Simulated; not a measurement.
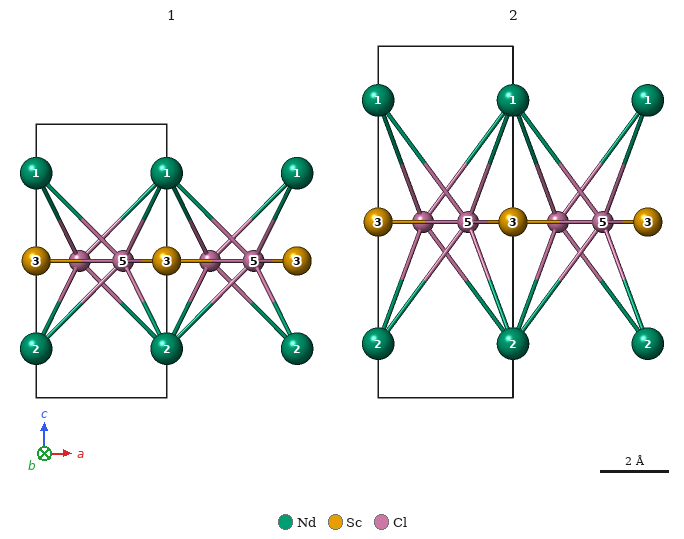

Two geometries of a crystal of Nd2ScCl2 (a generated structure, set up in P6/mmm) (coarse preliminary run), drawn at one scale. One is the start of a relaxation, the other its converged end. Style: ball-and-stick. Shown: the cell of the calculation, repeated 2 × 1 × 1 with one cell outlined, along the b axis.

Method: DFT PBE, scalar-relativistic, plane waves, PAW; 4f electrons in the core of a trivalent norm-conserving potential. Settings: plane-wave cutoff 660 eV; k-point mesh 6 × 6 × 2; occupations gaussian; smearing width 0.1 eV; no spin polarisation; cell and atoms relaxed; force threshold 0.04 eV/Å; at most 70 steps.

**Which one is relaxed?**

Structure 2 is the relaxed one. The largest moves relative to the cell, 0.26 Å, are those of Nd atoms. Cl and Sc stay in place. Cell: a = b 4.453 → 4.601 Å (+3.3 %), c 8.086 → 10.387 Å (+28.4 %). Volume +37.1 %. Some distances before and after: Nd–Sc 2.594 → 3.596 Å, Cl–Nd 3.652 → 4.471 Å, Nd–Nd 2.898 → 3.195 Å, Cl–Sc 2.571 → 2.656 Å. The space group stays P6/mmm (No. 191). The energy falls by 296 meV per atom in 8 accepted moves (10 points after the start). Largest force component: 0.82 eV/Å at the start, 0.018 eV/Å at the end. The pressure goes from 7.52 to 0.01 GPa. The SCF was repeated twice at an unchanged geometry on a basis and grid sized afresh for the cell, which shifted the energy by 8.1 meV per atom at most. Cost: 2.7 min on 1 thread of Arm Neoverse N1, with other jobs on the host, peak memory 0.54 GiB.

Limits of the set-up: the k-point mesh may be coarse for a cell with partly filled bands; without a dispersion correction the spacing of layers or molecules that only dispersion holds together is unreliable.
